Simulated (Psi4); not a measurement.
**Run report: SiH, energy and gradient calculation**

System: SiH, multiplicity 2, SMILES [SiH].
Method: PBE0/cc-pVTZ, UKS (Psi4 1.11).

The geometry comes from this level: GFN2-xTB.

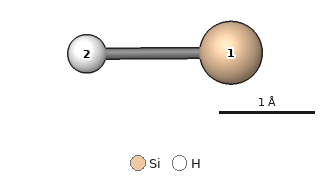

*The structure as given in the input (ball-and-stick view, seen at a tilt; atoms are numbered from 1 in the order of the input).*

Bond lengths as drawn: H–Si 1.52 Å.

**Input file (hsi.py)**
```python
import psi4

psi4.set_memory('1600 MB')
psi4.set_num_threads(1)
psi4.set_output_file('run.log', False)

m = psi4.geometry("""
0 2
Si     0.000000     0.000000     0.000000
H      0.000000     0.000000     1.516560
symmetry c1
""")

psi4.set_options({
    'basis': 'cc-pVTZ',
    'reference': 'uks',
    'scf_type': 'df',
    'guess': 'sad',
})

e = psi4.gradient("pbe0")
print('gradient / Eh bohr^-1')
print(e.np.round(6))
for k, v in sorted(psi4.core.scalar_variables().items()):
    print(f'{k:45s} {v:18.10f}')
```

Run on 1 thread of AMD EPYC (Zen 5), 24 GiB of memory available, shared host.

Launch command:
```bash
python hsi.py
```

**What the program printed**
```
[ 0.         -0.         -0.00551203]]

    h
    h
    h

    -----------------------------------------------------------------------

    Memory:     1.5 GiB
    Threads:    1
                ecpint, einsums, f̶o̶r̶t̶e̶, gauxc, gcp, g̶d̶m̶a̶, geometric, g̶p̶u̶_̶d̶f̶c̶c̶,
                i̶n̶t̶e̶g̶r̶a̶t̶o̶r̶x̶x̶, i̶p̶i̶, libefp, m̶d̶i̶, m̶p̶2̶d̶, m̶r̶c̶c̶, ooo,
                o̶p̶e̶n̶f̶e̶r̶m̶i̶o̶n̶p̶s̶i̶4̶, pcmsolver, p̶s̶i̶4̶f̶o̶c̶k̶c̶i̶, p̶s̶i̶x̶a̶s̶,
                p̶y̶e̶i̶n̶s̶u̶m̶s̶, r̶e̶s̶p̶, s̶i̶m̶i̶n̶t̶, s̶n̶s̶m̶p̶2̶,
                v̶2̶r̶d̶m̶_̶c̶a̶s̶s̶c̶f̶

gradient() will perform analytic gradient computation.

   => Loading Basis Set <=

    Name: CC-PVTZ
    Role: ORBITAL
    Keyword: BASIS

         ---------------------------------------------------------
                                   SCF
                              UKS Reference
                        1 Threads,   1525 MiB Core
         ---------------------------------------------------------

  ==> Geometry <==

    Molecular point group: c1
    Full point group: C_inf_v

    Geometry (in Angstrom), charge = 0, multiplicity = 2:

       Center              X                  Y                   Z               Mass
    ------------   -----------------  -----------------  -----------------  -----------------
         SI           0.000000000000     0.000000000000    -0.052732110791    27.976926534650
         H            0.000000000000     0.000000000000     1.463827889209     1.007825032230

  Running in c1 symmetry.

  Rotational constants: A = ************  B =      7.53463  C =      7.53463 [cm^-1]
  Rotational constants: A = ************  B = 225882.42627  C = 225882.42627 [MHz]
  Nuclear repulsion =    4.885056278274516

  Charge       = 0
  Multiplicity = 2
  Electrons    = 15
  Nalpha       = 8
  Nbeta        = 7

  ==> Algorithm <==

  SCF Algorithm Type is DF.
  DIIS enabled.
  MOM disabled.
  Fractional occupation disabled.
  Guess Type is SAD.
  Energy threshold   = 1.00e-08
  Density threshold  = 1.00e-08
  Integral threshold = 1.00e-12

  ==> Primary Basis <==

  Basis Set: CC-PVTZ
    Blend: CC-PVTZ
    Number of shells: 18
    Number of basis functions: 48
    Number of Cartesian functions: 54
    Spherical Harmonics?: true
    Max angular momentum: 3

  ==> DFT Potential <==

   => LibXC <=

    Version 7.1.2

   => Composite Functional: PBE0 <=

    PBE0 Hyb-GGA Exchange-Correlation Functional

    Deriv               =              1
    GGA                 =           TRUE
    Meta                =          FALSE

    Exchange Hybrid     =           TRUE
    MP2 Hybrid          =          FALSE

   => Exchange Functionals <=

    0.7500   Perdew, Burke & Ernzerhof

   => Exact (HF) Exchange <=

    0.2500               HF

   => Correlation Functionals <=

    1.0000   Perdew, Burke & Ernzerhof

   => LibXC Density Thresholds  <==

    XC_HYB_GGA_XC_PBEH:  1.00E-15

   => Molecular Quadrature <=

    Radial Scheme          =       TREUTLER
    Pruning Scheme         =           NONE
    Nuclear Scheme         =       TREUTLER

    Blocking Scheme        =         OCTREE
    BS radius alpha        =              1
    Pruning alpha          =              1
    Radial Points          =             75
    Spherical Points       =            302
    Total Points           =          42975
    Total Blocks           =            391
    Max Points             =            254
    Max Functions          =             48
    Weights Tolerance      =       1.00E-15

   => Loading Basis Set <=

    Name: (CC-PVTZ AUX)
    Role: JKFIT
    Keyword: DF_BASIS_SCF

  ==> Integral Setup <==

  DFHelper Memory: AOs need 0.003 GiB; user supplied 1.058 GiB.
  SCF_SUBTYPE=INCORE selected. In-core MEM_DF algorithm will be used.
  Using in-core AOs.

  ==> MemDFJK: Density-Fitted J/K Matrices <==

    J tasked:                   Yes
    K tasked:                   Yes
    wK tasked:                   No
    Memory [MiB]:              1083
    Algorithm:                 Core
    Schwarz Cutoff:           1E-12
    Mask sparsity (%):       0.0000
    Fitting Condition:        1E-10

   => Auxiliary Basis Set <=

  Basis Set: (CC-PVTZ AUX)
    Blend: CC-PVTZ-JKFIT
    Number of shells: 47
    Number of basis functions: 151
    Number of Cartesian functions: 180
    Spherical Harmonics?: true
    Max angular momentum: 4

  Cached 100.0% of DFT collocation blocks in 0.059 [GiB].

  Minimum eigenvalue in the overlap matrix is 5.6360213133E-03.
  Reciprocal condition number of the overlap matrix is 1.4407696355E-03.
    Using symmetric orthogonalization.

  ==> Pre-Iterations <==

  SCF Guess: Superposition of Atomic Densities via on-the-fly atomic UHF (no occupation information).

   -------------------------
    Irrep   Nso     Nmo
   -------------------------
     A         48      48
   -------------------------
    Total      48      48
   -------------------------

  ==> Iterations <==

                           Total Energy        Delta E     RMS |[F,P]|

   @DF-UKS iter SAD:  -289.47980835180272   -2.89480e+02   0.00000e+00
   @DF-UKS iter   1:  -289.85043860380159   -3.70630e-01   4.41954e-03 ADIIS/DIIS
   @DF-UKS iter   2:  -289.86531486205178   -1.48763e-02   2.02843e-03 ADIIS/DIIS
   @DF-UKS iter   3:  -289.86804270934579   -2.72785e-03   1.13540e-04 ADIIS/DIIS
   @DF-UKS iter   4:  -289.86808299810156   -4.02888e-05   2.94177e-05 DIIS
   @DF-UKS iter   5:  -289.86808685257921   -3.85448e-06   4.90623e-06 DIIS
   @DF-UKS iter   6:  -289.86808700833012   -1.55751e-07   1.91478e-06 DIIS
   @DF-UKS iter   7:  -289.86808702795179   -1.96217e-08   9.40488e-07 DIIS
   @DF-UKS iter   8:  -289.86808703267849   -4.72670e-09   1.47546e-07 DIIS
   @DF-UKS iter   9:  -289.86808703278217   -1.03682e-10   2.74213e-08 DIIS
   @DF-UKS iter  10:  -289.86808703278416   -1.98952e-12   5.29737e-09 DIIS
  Energy and wave function converged.

  ==> Post-Iterations <==

   Electrons on quadrature grid:
      Nalpha   =    7.9999999402 ; deviation = -5.982e-08
      Nbeta    =    6.9999999355 ; deviation = -6.452e-08
      Ntotal   =   14.9999998757 ; deviation = -1.243e-07

   @Spin Contamination Metric:   7.274366109E-03
   @S^2 Expected:                7.500000000E-01
   @S^2 Observed:                7.572743661E-01
   @S   Expected:                5.000000000E-01
   @S   Observed:                5.000000000E-01

    Orbital Energies [Eh]
    ---------------------

    Alpha Occupied:

       1A    -66.302786     2A     -5.363470     3A     -3.701560
       4A     -3.698587     5A     -3.691467     6A     -0.505298
       7A     -0.289309     8A     -0.202888

    Alpha Virtual:

       9A     -0.119448    10A      0.051363    11A      0.160780
      12A      0.198733    13A      0.205219    14A      0.208811
      15A      0.211647    16A      0.234756    17A      0.249519
      18A      0.259140    19A      0.336210    20A      0.491605
      21A      0.764378    22A      0.765251    23A      0.954411
      24A      0.961576    25A      0.966264    26A      0.968450
      27A      0.970531    28A      0.986711    29A      0.988723
      30A      0.991623    31A      0.995947    32A      1.198066
      33A      1.271525    34A      1.273007    35A      1.451810
      36A      2.025858    37A      2.125825    38A      2.127348
      39A      2.359280    40A      2.952981    41A      3.281758
      42A      3.282045    43A      3.502750    44A      3.505450
      45A      3.884882    46A      3.925334    47A      3.927381
      48A      4.611211

    Beta Occupied:

       1A    -66.299684     2A     -5.359842     3A     -3.699780
       4A     -3.689731     5A     -3.685923     6A     -0.476519
       7A     -0.276397

    Beta Virtual:

       8A     -0.107007     9A     -0.069432    10A      0.063079
      11A      0.174465    12A      0.212722    13A      0.237486
      14A      0.242099    15A      0.250483    16A      0.253309
      17A      0.267158    18A      0.294852    19A      0.347121
      20A      0.502672    21A      0.767339    22A      0.784854
      23A      0.958469    24A      0.971120    25A      0.996311
      26A      0.998764    27A      1.001675    28A      1.021992
      29A      1.022400    30A      1.034032    31A      1.034203
      32A      1.214850    33A      1.275965    34A      1.301685
      35A      1.457790    36A      2.034078    37A      2.129936
      38A      2.158997    39A      2.361042    40A      2.958966
      41A      3.283256    42A      3.283299    43A      3.500616
      44A      3.509860    45A      3.884446    46A      3.923318
      47A      3.929828    48A      4.611564

    Final Occupation by Irrep:
              A
    DOCC [     7 ]
    SOCC [     1 ]
    NA   [     8 ]
    NB   [     7 ]

  @DF-UKS Final Energy:  -289.86808703278416

   => Energetics <=

    Nuclear Repulsion Energy =              4.8850562782745159
    One-Electron Energy =                -410.9955412601578359
    Two-Electron Energy =                 132.1435179403606242
    DFT Exchange-Correlation Energy =     -15.9011199912615044
    Empirical Dispersion Energy =           0.0000000000000000
    VV10 Nonlocal Energy =                  0.0000000000000000
    Total Energy =                       -289.8680870327842172

  UHF NO Occupations:
  HONO-2 :    6  A 1.9998032
  HONO-1 :    7  A 1.9965547
  HONO-0 :    8  A 1.0000000
  LUNO+0 :    9  A 0.0034453
  LUNO+1 :   10  A 0.0001968
  LUNO+2 :   11  A 0.0000006
  LUNO+3 :   12  A 0.0000002

Computation Completed

Properties will be evaluated at   0.000000,   0.000000,   0.000000 [a0]

Properties computed using the SCF density matrix

 Multipole Moments:

 ------------------------------------------------------------------------------------
     Multipole            Electronic (a.u.)      Nuclear  (a.u.)        Total (a.u.)
 ------------------------------------------------------------------------------------

 L = 1.  Multiply by 2.5417464519 to convert [e a0] to [Debye]
 Dipole X            :         -0.0000000            0.0000000           -0.0000000
 Dipole Y            :          0.0000000            0.0000000            0.0000000
 Dipole Z            :         -1.2920274            1.3711443            0.0791169
 Magnitude           :                                                    0.0791169

 ------------------------------------------------------------------------------------

	total time  =          1 seconds =       0.02 minutes

         ------------------------------------------------------------
                                   SCF GRAD
         ------------------------------------------------------------

  ==> Geometry <==

    Molecular point group: c1
    Full point group: C_inf_v

    Geometry (in Angstrom), charge = 0, multiplicity = 2:

       Center              X                  Y                   Z               Mass
    ------------   -----------------  -----------------  -----------------  -----------------
         SI           0.000000000000     0.000000000000    -0.052732110791    27.976926534650
         H            0.000000000000     0.000000000000     1.463827889209     1.007825032230

  Nuclear repulsion =    4.885056278274516

  ==> Basis Set <==

  Basis Set: CC-PVTZ
    Blend: CC-PVTZ
    Number of shells: 18
    Number of basis functions: 48
    Number of Cartesian functions: 54
    Spherical Harmonics?: true
    Max angular momentum: 3

  ==> DFJKGrad: Density-Fitted SCF Gradients <==

    Gradient:                    1
    J tasked:                  Yes
    K tasked:                  Yes
    wK tasked:                  No
    Integrals threads:           1
    Memory [MiB]:             1144
    Schwarz Cutoff:          1E-12
    Fitting Condition:       1E-10

   => Auxiliary Basis Set <=

  Basis Set: (CC-PVTZ AUX)
    Blend: CC-PVTZ-JKFIT
    Number of shells: 47
    Number of basis functions: 151
    Number of Cartesian functions: 180
    Spherical Harmonics?: true
    Max angular momentum: 4

  ==> DFT Potential <==

   => LibXC <=

    Version 7.1.2

   => Composite Functional: PBE0 <=

    PBE0 Hyb-GGA Exchange-Correlation Functional

    Deriv               =              1
    GGA                 =           TRUE
    Meta                =          FALSE

    Exchange Hybrid     =           TRUE
    MP2 Hybrid          =          FALSE

   => Exchange Functionals <=

    0.7500   Perdew, Burke & Ernzerhof

   => Exact (HF) Exchange <=

    0.2500               HF

   => Correlation Functionals <=

    1.0000   Perdew, Burke & Ernzerhof

   => LibXC Density Thresholds  <==

    XC_HYB_GGA_XC_PBEH:  1.00E-15

   => Molecular Quadrature <=

    Radial Scheme          =       TREUTLER
    Pruning Scheme         =           NONE
    Nuclear Scheme         =       TREUTLER

    Blocking Scheme        =         OCTREE
    BS radius alpha        =              1
    Pruning alpha          =              1
    Radial Points          =             75
    Spherical Points       =            302
    Total Points           =          42975
    Total Blocks           =            391
    Max Points             =            254
    Max Functions          =             48
    Weights Tolerance      =       1.00E-15

  -Total Gradient:
     Atom            X                  Y                   Z
    ------   -----------------  -----------------  -----------------
       1       -0.000000000000     0.000000000000     0.005511735651
       2        0.000000000000    -0.000000000000    -0.005512026311

	total time  =          1 seconds =       0.02 minutes
```

**Standard output**
```
gradient / Eh bohr^-1
[[-0.        0.        0.005512]
 [ 0.       -0.       -0.005512]]
CURRENT ENERGY                                   -289.8680870328
CURRENT REFERENCE ENERGY                         -289.8680870328
DD SOLVATION ENERGY                                 0.0000000000
DFT FUNCTIONAL TOTAL ENERGY                      -289.8680870328
DFT TOTAL ENERGY                                 -289.8680870328
DFT VV10 ENERGY                                     0.0000000000
DFT XC ENERGY                                     -15.9011199913
GRID ELECTRONS ALPHA                                7.9999999402
GRID ELECTRONS BETA                                 6.9999999355
GRID ELECTRONS TOTAL                               14.9999998757
NUCLEAR REPULSION ENERGY                            4.8850562783
ONE-ELECTRON ENERGY                              -410.9955412602
PCM POLARIZATION ENERGY                             0.0000000000
PE ENERGY                                           0.0000000000
SCF ITERATION ENERGY                             -289.8680870328
SCF ITERATIONS                                     10.0000000000
SCF TOTAL ENERGY                                 -289.8680870328
TWO-ELECTRON ENERGY                               132.1435179404
XC GRID RADIAL POINTS                              75.0000000000
XC GRID SPHERICAL POINTS                          302.0000000000
XC GRID TOTAL POINTS                            42975.0000000000
```

**Summary**

```csv
quantity,value
outcome,converged
total energy,−289.868087 hartree
basis functions,48
largest force,0.283 eV/Å
⟨S²⟩,0.757
dipole moment,0.20 D
wall time,2.1 s
peak memory,0.33 GiB
```
